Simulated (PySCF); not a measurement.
**NMR shielding calculation, with input and output: C$_{3}$H$_{5}$O$_{4}$S (charge −1)**

The run: NMR shielding calculation of C$_{3}$H$_{5}$O$_{4}$S, charge −1. Method and program: GIAO B3LYP/ANO-RCC-VDZP NMR shielding, non-relativistic, gas phase (PySCF 2.14.0).

The geometry comes from this level: GFN2-xTB. It belongs to a series of runs on one base structure; here: B3LYP/ANO-RCC-VDZP; grid level 1; conv 1e-08. Figures and captions count atoms from 1; the log counts them from 0 in places.

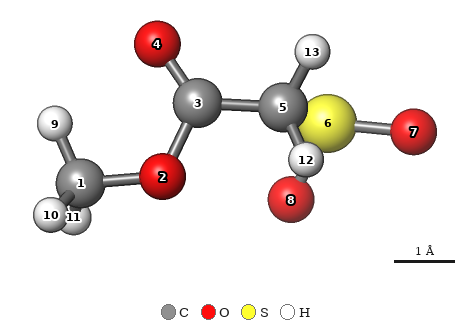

**Figure 1.** The input geometry (ball-and-stick view, seen at a tilt; atoms are numbered from 1 in the order of the input). Sticks are drawn by distance; a stretched bond gets none, so the picture shows separate pieces. Bond lengths as drawn: C–C 1.43 Å, C–H 1.08 to 1.09 Å, C–O 1.22 to 1.41 Å and O–S 1.47 to 1.48 Å.

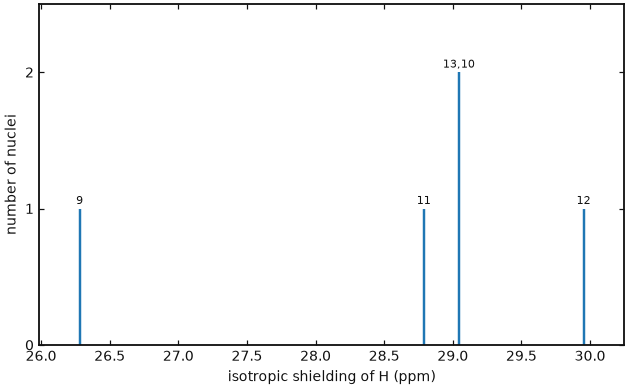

**Figure 2.** Isotropic shieldings of the hydrogen nuclei in this fixed geometry, labelled by atom number; shielding grows to the right, so chemical shift grows to the left. The least shielded is H9 (26.3 ppm), the most shielded H12 (30.0 ppm).

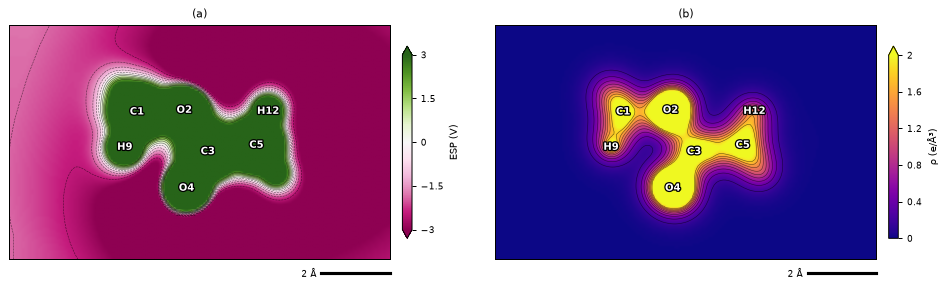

**Figure 3.** (a) molecular electrostatic potential; (b) total electron density on the plane of atoms O2, C3 and O4. Atoms in the plane: C, O and H. C–H (1.08 Å): ρ at the midpoint is about 2 e/Å³. C–O (1.38 Å): ρ is about 2.2 e/Å³ halfway, with its minimum of 1.9 e/Å³ about 0.5 Å from C.

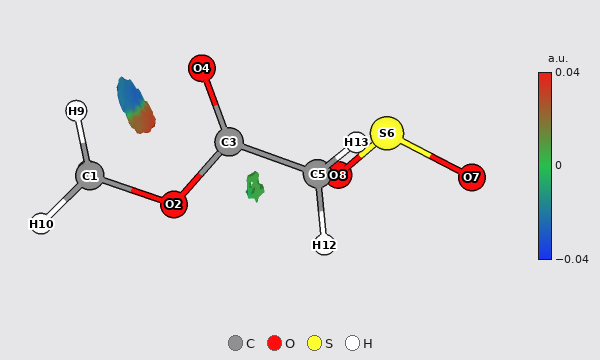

**Figure 4.** Non-covalent interaction (NCI) plot: the surface where the reduced density gradient is 0.5, for densities under 0.05 a.u., coloured by sign(λ₂)ρ; seen from the side.

The input and output of the run follow.

Input file
```
{"job": {"kind": "nmr", "xc": "B3LYP", "basis": "ANO-RCC-VDZP", "pop": false, "scf": {"conv": 1e-08}, "grid": 1}, "charge": -1, "multiplicity": 1}
C      2.256551     0.236014    -0.045751
O      1.001047     0.056885     0.563050
C      0.105662    -0.762957    -0.090041
O      0.450507    -1.442623    -1.047014
C     -1.208127    -0.653383     0.461952
S     -2.261980     0.737807    -0.660188
O     -3.516198     0.757827     0.121723
O     -1.473659     1.970250    -0.497697
H      2.400846    -0.526767    -0.817492
H      3.028066     0.145809     0.722802
H      2.301872     1.229657    -0.500622
H     -1.253376    -0.224789     1.453215
H     -1.835600    -1.523245     0.318335
```

The first line tells a small driver script what to run in PySCF; the rest is the geometry in Å.

Command:
```bash
OMP_NUM_THREADS=1 python <driver script> task.json out
```

The program's output
```
final grid: 54936 points
cycle   1  E = -815.9154477027  dE =  1.625e+00  |g| = 1.445e+00  |ddm| = 5.390e+00
cycle   2  E = -814.2604070400  dE =  1.655e+00  |g| = 3.173e+00  |ddm| = 4.266e+00
cycle   3  E = -816.3084393984  dE = -2.048e+00  |g| = 3.754e-01  |ddm| = 3.443e+00
cycle   4  E = -816.3361058382  dE = -2.767e-02  |g| = 1.829e-01  |ddm| = 7.234e-01
cycle   5  E = -816.3432200141  dE = -7.114e-03  |g| = 4.435e-02  |ddm| = 2.317e-01
cycle   6  E = -816.3436409975  dE = -4.210e-04  |g| = 1.698e-02  |ddm| = 6.263e-02
cycle   7  E = -816.3436899261  dE = -4.893e-05  |g| = 7.639e-03  |ddm| = 2.081e-02
cycle   8  E = -816.3437019555  dE = -1.203e-05  |g| = 1.760e-03  |ddm| = 8.150e-03
cycle   9  E = -816.3437026196  dE = -6.641e-07  |g| = 5.921e-04  |ddm| = 2.586e-03
cycle  10  E = -816.3437026937  dE = -7.404e-08  |g| = 1.862e-04  |ddm| = 8.065e-04
cycle  11  E = -816.3437026994  dE = -5.737e-09  |g| = 1.136e-04  |ddm| = 3.241e-04
cycle  12  E = -816.3437027021  dE = -2.680e-09  |g| = 2.985e-05  |ddm| = 1.351e-04
converged SCF energy = -816.3437027021

GIAO shielding tensors (ppm)
atom      isotropic    diamagn.    paramagn.     s11        s22        s33       span
  0 C      141.012     236.013     -95.001    106.031    134.630    182.376     76.346
  1 O      176.167     396.785    -220.617     19.755    234.119    274.628    254.873
  2 C       17.081     248.711    -231.630    -75.390     48.307     78.325    153.716
  3 O       -3.177     404.164    -407.341   -244.374   -101.449    336.291    580.666
  4 C      103.940     249.374    -145.433     64.147     97.912    149.762     85.615
  5 S       10.414    1062.861   -1052.448   -153.866     49.513    135.595    289.461
  6 O       10.383     394.342    -383.959    -64.127     -6.193    101.468    165.596
  7 O       26.440     399.782    -373.342    -55.979     29.052    106.246    162.225
  8 H       26.281      30.113      -3.832     22.513     26.755     29.576      7.063
  9 H       29.057      29.197      -0.140     24.754     27.533     34.884     10.129
 10 H       28.789      30.372      -1.583     23.977     27.532     34.858     10.881
 11 H       29.953      34.825      -4.872     26.843     28.933     34.085      7.242
 12 H       29.032      33.054      -4.022     27.119     29.051     30.926      3.808
```

Key numbers

```csv
quantity,value
outcome,converged
total energy,−816.343703 hartree
HOMO,−1.03 eV
LUMO,3.30 eV
"isotropic shielding, C",17.1 to 141.0 ppm
"isotropic shielding, O",−3.2 to 176.2 ppm
"isotropic shielding, S",10.4 ppm
"isotropic shielding, H",26.3 to 30.0 ppm
hardware,"1 CPU thread, shared host"
wall time,29 s
peak memory,0.68 GiB
```

Settings chosen away from the usual ones: B3LYP/ANO-RCC-VDZP; grid level 1; conv 1e-08.

Hardware: one thread of Intel Xeon Platinum 8488C. The machine was shared with other jobs.
